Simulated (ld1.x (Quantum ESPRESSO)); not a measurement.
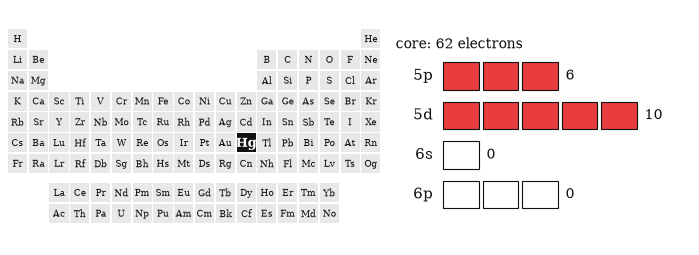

Left, the place of mercury in the periodic table; right, the valence shells of the reference configuration: a box for each of the 2l + 1 orbitals, shaded by the share of the shell that is filled, with the electron count at the right.

## Hg: pseudopotential generation (part 1 of 2)

- system: mercury (Hg, Z = 80), core [Kr] 4d10 4f14 5s2, reference valence 5p6 5d10 6s0 6p0 (an ion of charge +2), valence charge 18.
- method: ultrasoft potential, PBE, scalar-relativistic, made with ld1.x (Quantum ESPRESSO) 7.5

Input file:
```
 &input
   title='Hg', zed=80., rel=1, dft='PBE', iswitch=3,
   config='[Xe] 4f14 5d10 6s0 6p0',
   nld=3, rlderiv=2.30, eminld=-8.0, emaxld=5.0, deld=0.04
 /
 &inputp
   pseudotype=3, tm=.true., lloc=-1, rcloc=1.85,
   nlcc=.true., rcore=0.85,
   file_pseudopw='Hg.UPF', file_wfcaegen='ae.wfc', file_wfcncgen='nc.wfc', file_beta='beta', file_chi='chi', file_wfcusgen='us.wfc'
 /
6
6S  1  0   0.00   0.00  1.75  2.10  0.0
6S  1  0   0.00   0.30  1.75  2.10  0.0
5P  2  1   6.00   0.00  1.40  1.50  0.0
6P  3  1   0.00   0.00  1.40  1.50  0.0
5D  3  2  10.00   0.00  1.50  2.00  0.0
5D  3  2   0.00  -0.75  1.50  2.00  0.0
 &test
   configts(1)='5p6 5d10 6s0 6p0'
 /
```

Input of the test run:
```
 &input
   title='Hg', zed=80., rel=1, dft='PBE', iswitch=2,
   config='[Xe] 4f14 5d10 6s0 6p0'
 /
 &test
   file_pseudo='Hg.UPF', nconf=8,
   configts(1)='5p6 5d10 6s0 6p0',
   configts(2)='5p6 5d10 6s2 6p0',
   configts(3)='5p6 5d10 6s1 6p0',
   configts(4)='5p6 5d9 6s0 6p0',
   configts(5)='5p6 5d10 6s1 6p1',
   configts(6)='5p6 5d9 6s2 6p1',
   configts(7)='5p6 5d9 6s2 6p0',
   configts(8)='5p6 5d10 6s0 6p1'
 /
```

Hardware: 1 CPU thread, shared host.

Launched with:
```bash
ld1.x < Hg.in > Hg.out
```

Output:
```
     Program LD1 v.7.5
     --------------------------- All-electron run ----------------------------

     Hg
     scalar relativistic calculation

     atomic number is 80.00
     dft =PBE   lsd =0 sic =0 latt =0  beta=0.20 tr2=1.0E-14
     Exchange-correlation= PBE
                           (   1   4   3   4   0   0   0)
     mesh =1279 r(mesh) =  98.78773 a.u. xmin = -7.00 dx = 0.01250
     1 Ry =  13.60569312 eV, c = 137.03599908

     n l     nl                  e(Ry)          e(Ha)          e(eV)
     1 0     1S 1( 2.00)     -6115.6373     -3057.8186    -83207.4839
     2 0     2S 1( 2.00)     -1085.0216      -542.5108    -14762.4715
     2 1     2P 1( 6.00)      -935.6492      -467.8246    -12730.1557
     3 0     3S 1( 2.00)      -258.5526      -129.2763     -3517.7875
     3 1     3P 1( 6.00)      -215.4060      -107.7030     -2930.7485
     4 0     4S 1( 2.00)       -57.9487       -28.9743      -788.4316
     4 1     4P 1( 6.00)       -43.8064       -21.9032      -596.0158
     3 2     3D 1(10.00)      -170.0656       -85.0328     -2313.8602
     5 0     5S 1( 2.00)       -10.0987        -5.0493      -137.3991
     5 1     5P 1( 6.00)        -6.3051        -3.1525       -85.7851
     4 2     4D 1(10.00)       -27.0411       -13.5205      -367.9128
     4 3     4F 1(14.00)        -8.4565        -4.2283      -115.0566
     5 2     5D 1(10.00)        -2.1154        -1.0577       -28.7815
     6 0     6S 1( 0.00)        -1.7168        -0.8584       -23.3588
     6 1     6P 1( 0.00)        -1.0919        -0.5460       -14.8567

     final scf error:  9.4E-15 reached in  27 iterations

     Etot =  -39243.252559 Ry,  -19621.626280 Ha, -533931.651472 eV

     Ekin =   44066.822497 Ry,   22033.411248 Ha,  599559.663798 eV
     Encl =  -97669.980402 Ry,  -48834.990201 Ha,-1328867.780678 eV
     Eh   =   15099.549050 Ry,    7549.774525 Ha,  205439.830669 eV
     Exc  =    -739.643704 Ry,    -369.821852 Ha,  -10063.365261 eV

     normalization and overlap integrals

     s(1S/1S) =  1.000000  <r> =   0.0166  <r2> =    0.0004  r(max) =   0.0102
     s(2S/2S) =  1.000000  <r> =   0.0699  <r2> =    0.0058  r(max) =   0.0589
     s(2P/2P) =  1.000000  <r> =   0.0633  <r2> =    0.0049  r(max) =   0.0488
     s(3S/3S) =  1.000000  <r> =   0.1806  <r2> =    0.0373  r(max) =   0.1662
     s(3P/3P) =  1.000000  <r> =   0.1821  <r2> =    0.0385  r(max) =   0.1662
     s(4S/4S) =  1.000000  <r> =   0.3992  <r2> =    0.1798  r(max) =   0.3746
     s(4P/4P) =  1.000000  <r> =   0.4254  <r2> =    0.2057  r(max) =   0.3938
     s(3D/3D) =  1.000000  <r> =   0.1650  <r2> =    0.0319  r(max) =   0.1361
     s(5S/5S) =  1.000000  <r> =   0.9019  <r2> =    0.9123  r(max) =   0.8232
     s(5P/5P) =  1.000000  <r> =   1.0394  <r2> =    1.2208  r(max) =   0.9328
     s(4D/4D) =  1.000000  <r> =   0.4489  <r2> =    0.2327  r(max) =   0.4037
     s(4F/4F) =  1.000000  <r> =   0.4826  <r2> =    0.2811  r(max) =   0.3653
     s(5D/5D) =  1.000000  <r> =   1.4416  <r2> =    2.4321  r(max) =   1.1537
     s(6S/6S) =  1.000000  <r> =   2.3769  <r2> =    6.3470  r(max) =   2.0761
     s(6P/6P) =  1.000000  <r> =   3.0440  <r2> =   10.4218  r(max) =   2.6657

     ------------------------ End of All-electron run ------------------------

     --------------------- Generating US pseudopotential ---------------------

      Generating local potential from pseudized AE potential:
      Matching radius rcloc =   1.8500

      Local pseudo, rcloc= 1.855 Estimated cut-off energy=     6.91 Ry

      Computing core charge for nlcc:

       r > 0.85 : true rho core
       r < 0.85 : rho core = a sin(br)/r    a=  25.87  b=   3.09

      Integrated core pseudo-charge :   9.82

      Wfc   6S  rcut= 1.765  Using Troullier-Martins method
      Wfc-us  6S rcutus= 2.102  Estimated cut-off energy=    10.10 Ry

      Wfc   6S  rcut= 1.765  Using Troullier-Martins method
      Wfc-us  6S rcutus= 2.102  Estimated cut-off energy=    13.42 Ry

      Wfc   5P  rcut= 1.409  Using Troullier-Martins method
      Wfc-us  5P rcutus= 1.481  Estimated cut-off energy=    38.48 Ry

      Wfc   6P  rcut= 1.409  Using Troullier-Martins method
      Wfc-us  6P rcutus= 1.481  Estimated cut-off energy=    68.73 Ry

      Wfc   5D  rcut= 1.481  Using Troullier-Martins method
      Wfc-us  5D rcutus= 2.000  Estimated cut-off energy=    29.65 Ry

      Wfc   5D  rcut= 1.481  Using Troullier-Martins method
      Wfc-us  5D rcutus= 2.000  Estimated cut-off energy=    46.13 Ry

     ------------------- End of pseudopotential generation -------------------

     --------------------------- All-electron run ----------------------------

     Hg
     scalar relativistic calculation

     atomic number is 80.00
     dft =PBE   lsd =0 sic =0 latt =0  beta=0.20 tr2=1.0E-14
     Exchange-correlation= PBE
                           (   1   4   3   4   0   0   0)
     mesh =1279 r(mesh) =  98.78773 a.u. xmin = -7.00 dx = 0.01250
     1 Ry =  13.60569312 eV, c = 137.03599908

     n l     nl                  e(Ry)          e(Ha)          e(eV)
     1 0     1S 1( 2.00)     -6115.6373     -3057.8186    -83207.4839
     2 0     2S 1( 2.00)     -1085.0216      -542.5108    -14762.4715
     2 1     2P 1( 6.00)      -935.6492      -467.8246    -12730.1557
     3 0     3S 1( 2.00)      -258.5526      -129.2763     -3517.7875
     3 1     3P 1( 6.00)      -215.4060      -107.7030     -2930.7485
     4 0     4S 1( 2.00)       -57.9487       -28.9743      -788.4316
     4 1     4P 1( 6.00)       -43.8064       -21.9032      -596.0158
     3 2     3D 1(10.00)      -170.0656       -85.0328     -2313.8602
     5 0     5S 1( 2.00)       -10.0987        -5.0493      -137.3991
     5 1     5P 1( 6.00)        -6.3051        -3.1525       -85.7851
     4 2     4D 1(10.00)       -27.0411       -13.5205      -367.9128
     4 3     4F 1(14.00)        -8.4565        -4.2283      -115.0566
     5 2     5D 1(10.00)        -2.1154        -1.0577       -28.7815
     6 0     6S 1( 0.00)        -1.7168        -0.8584       -23.3588
     6 1     6P 1( 0.00)        -1.0919        -0.5460       -14.8567

     final scf error:  9.4E-15 reached in  27 iterations

     Etot =  -39243.252559 Ry,  -19621.626280 Ha, -533931.651472 eV

     Ekin =   44066.822497 Ry,   22033.411248 Ha,  599559.663798 eV
     Encl =  -97669.980402 Ry,  -48834.990201 Ha,-1328867.780678 eV
     Eh   =   15099.549050 Ry,    7549.774525 Ha,  205439.830669 eV
     Exc  =    -739.643704 Ry,    -369.821852 Ha,  -10063.365261 eV

     normalization and overlap integrals

     s(1S/1S) =  1.000000  <r> =   0.0166  <r2> =    0.0004  r(max) =   0.0102
     s(2S/2S) =  1.000000  <r> =   0.0699  <r2> =    0.0058  r(max) =   0.0589
     s(2P/2P) =  1.000000  <r> =   0.0633  <r2> =    0.0049  r(max) =   0.0488
     s(3S/3S) =  1.000000  <r> =   0.1806  <r2> =    0.0373  r(max) =   0.1662
     s(3P/3P) =  1.000000  <r> =   0.1821  <r2> =    0.0385  r(max) =   0.1662
     s(4S/4S) =  1.000000  <r> =   0.3992  <r2> =    0.1798  r(max) =   0.3746
     s(4P/4P) =  1.000000  <r> =   0.4254  <r2> =    0.2057  r(max) =   0.3938
     s(3D/3D) =  1.000000  <r> =   0.1650  <r2> =    0.0319  r(max) =   0.1361
     s(5S/5S) =  1.000000  <r> =   0.9019  <r2> =    0.9123  r(max) =   0.8232
     s(5P/5P) =  1.000000  <r> =   1.0394  <r2> =    1.2208  r(max) =   0.9328
     s(4D/4D) =  1.000000  <r> =   0.4489  <r2> =    0.2327  r(max) =   0.4037
     s(4F/4F) =  1.000000  <r> =   0.4826  <r2> =    0.2811  r(max) =   0.3653
     s(5D/5D) =  1.000000  <r> =   1.4416  <r2> =    2.4321  r(max) =   1.1537
     s(6S/6S) =  1.000000  <r> =   2.3769  <r2> =    6.3470  r(max) =   2.0761
     s(6P/6P) =  1.000000  <r> =   3.0440  <r2> =   10.4218  r(max) =   2.6657

     ------------------------ End of All-electron run ------------------------

     Computing logarithmic derivative in   2.30883
     Computing logarithmic derivative in   2.30883
     Computing the partial wave expansion
     R is outside the sphere for l=    0 j= 0.00
     R is outside the sphere for l=    0 j= 0.00
     R is outside the sphere for l=    1 j= 0.00
     R is outside the sphere for l=    1 j= 0.00
     R is outside the sphere for l=    2 j= 0.00
     R is outside the sphere for l=    2 j= 0.00

     ---------------------- Testing the pseudopotential ----------------------

     Hg
     scalar relativistic calculation

     atomic number is 80.00   valence charge is 18.00
     dft =PBE   lsd =0 sic =0 latt =0  beta=0.20 tr2=1.0E-14
     mesh =1279 r(mesh) =  98.78773 xmin = -7.00 dx = 0.01250

     n l     nl             e AE (Ry)        e PS (Ry)    De AE-PS (Ry)
     2 1     5P   1( 6.00)       -6.30509       -6.30508       -0.00000
     3 2     5D   1(10.00)       -2.11540       -2.11540        0.00000
     1 0     6S   1( 0.00)       -1.71684       -1.71684        0.00000
     3 1     6P   1( 0.00)       -1.09195       -0.95673       -0.13522  !

     eps = 5.1E-17  iter =  4

     Etot =  -39243.252559 Ry,  -19621.626280 Ha, -533931.651472 eV
     Etotps =  -254.627693 Ry,    -127.313846 Ha,   -3464.386250 eV

     Ekin =      75.872250 Ry,      37.936125 Ha,    1032.294553 eV
     Encl =    -447.352449 Ry,    -223.676224 Ha,   -6086.540139 eV
     Ehrt =     179.346302 Ry,      89.673151 Ha,    2440.130752 eV
     Ecxc =     -49.058495 Ry,     -24.529247 Ha,    -667.474824 eV
     (Ecc =     -21.138288 Ry,     -10.569144 Ha,    -287.601054 eV)
     Epseu=     -13.435302 Ry,      -6.717651 Ha,    -182.796592 eV

     ---------------------- End of pseudopotential test ----------------------
```

Output of the test run (extracts):
```
     ---------------------- Testing the pseudopotential ----------------------

     Hg
     scalar relativistic calculation

     atomic number is 80.00   valence charge is 18.00
     dft =PBE   lsd =0 sic =0 latt =0  beta=0.20 tr2=1.0E-14
     mesh =1279 r(mesh) =  98.78773 xmin = -7.00 dx = 0.01250

     n l     nl             e AE (Ry)        e PS (Ry)    De AE-PS (Ry)
     2 1     5P   1( 6.00)       -6.30509       -6.30508       -0.00000
     3 2     5D   1(10.00)       -2.11540       -2.11540        0.00000
     1 0     6S   1( 0.00)       -1.71684       -1.71684        0.00000
     3 1     6P   1( 0.00)       -1.09195       -0.95673       -0.13522  !

     eps = 5.0E-17  iter =  4

     Etot =  -39243.252559 Ry,  -19621.626280 Ha, -533931.651472 eV
     Etotps =  -254.627693 Ry,    -127.313846 Ha,   -3464.386250 eV

     Ekin =      75.872250 Ry,      37.936125 Ha,    1032.294553 eV
     Encl =    -447.352449 Ry,    -223.676224 Ha,   -6086.540139 eV
     Ehrt =     179.346302 Ry,      89.673151 Ha,    2440.130752 eV
     Ecxc =     -49.058495 Ry,     -24.529247 Ha,    -667.474824 eV
     (Ecc =     -21.138288 Ry,     -10.569144 Ha,    -287.601054 eV)
     Epseu=     -13.435302 Ry,      -6.717651 Ha,    -182.796592 eV

     ---------------------- End of pseudopotential test ----------------------

     ---------------------- Testing the pseudopotential ----------------------

     Hg
     scalar relativistic calculation

     atomic number is 80.00   valence charge is 18.00
     dft =PBE   lsd =0 sic =0 latt =0  beta=0.20 tr2=1.0E-14
     mesh =1279 r(mesh) =  98.78773 xmin = -7.00 dx = 0.01250

     n l     nl             e AE (Ry)        e PS (Ry)    De AE-PS (Ry)
     2 1     5P   1( 6.00)       -4.88878       -4.89690        0.00812  !
     3 2     5D   1(10.00)       -0.72470       -0.72686        0.00215
     1 0     6S   1( 2.00)       -0.50100       -0.49970       -0.00130
     3 1     6P   1( 0.00)       -0.07687       -0.03717       -0.03971  !

     eps = 6.0E-15  iter = 13

     Etot =  -39245.432733 Ry,  -19622.716367 Ha, -533961.314251 eV
     Etotps =  -256.806855 Ry,    -128.403427 Ha,   -3494.035256 eV
     dEtot_ae =      -2.180174 Ry
     dEtot_ps =      -2.179162 Ry,   Delta E=      -0.001012 Ry

     Ekin =      74.731197 Ry,      37.365598 Ha,    1016.769729 eV
     Encl =    -472.668348 Ry,    -236.334174 Ha,   -6430.980493 eV
     Ehrt =     203.184627 Ry,     101.592314 Ha,    2764.467683 eV
     Ecxc =     -50.018839 Ry,     -25.009419 Ha,    -680.540971 eV
     (Ecc =     -21.138288 Ry,     -10.569144 Ha,    -287.601054 eV)
     Epseu=     -12.035492 Ry,      -6.017746 Ha,    -163.751205 eV

     ---------------------- End of pseudopotential test ----------------------

     ---------------------- Testing the pseudopotential ----------------------

     Hg
     scalar relativistic calculation

     atomic number is 80.00   valence charge is 18.00
     dft =PBE   lsd =0 sic =0 latt =0  beta=0.20 tr2=1.0E-14
     mesh =1279 r(mesh) =  98.78773 xmin = -7.00 dx = 0.01250

     n l     nl             e AE (Ry)        e PS (Ry)    De AE-PS (Ry)
     2 1     5P   1( 6.00)       -5.55824       -5.56292        0.00468
     3 2     5D   1(10.00)       -1.38485       -1.38598        0.00113
     1 0     6S   1( 1.00)       -1.08135       -1.08033       -0.00102
     3 1     6P   1( 0.00)       -0.54743       -0.45817       -0.08925  !

     eps = 1.6E-15  iter = 10

     Etot =  -39244.647215 Ry,  -19622.323607 Ha, -533950.626722 eV
     Etotps =  -256.022269 Ry,    -128.011134 Ha,   -3483.360425 eV
     dEtot_ae =      -1.394655 Ry
     dEtot_ps =      -1.394576 Ry,   Delta E=      -0.000079 Ry

     Ekin =      75.278575 Ry,      37.639288 Ha,    1024.217195 eV
     Encl =    -460.706921 Ry,    -230.353460 Ha,   -6268.236984 eV
     Ehrt =     191.576593 Ry,      95.788296 Ha,    2606.532333 eV
     Ecxc =     -49.560445 Ry,     -24.780223 Ha,    -674.304208 eV
     (Ecc =     -21.138288 Ry,     -10.569144 Ha,    -287.601054 eV)
     Epseu=     -12.610071 Ry,      -6.305036 Ha,    -171.568761 eV

     ---------------------- End of pseudopotential test ----------------------
```

(Continued in part 2.) Outcome of the run: generated; the Bessel test doesn't meet the 5p level.

Run time: the calculation behind this took 2.2 s of wall time on one thread (processor not recorded).
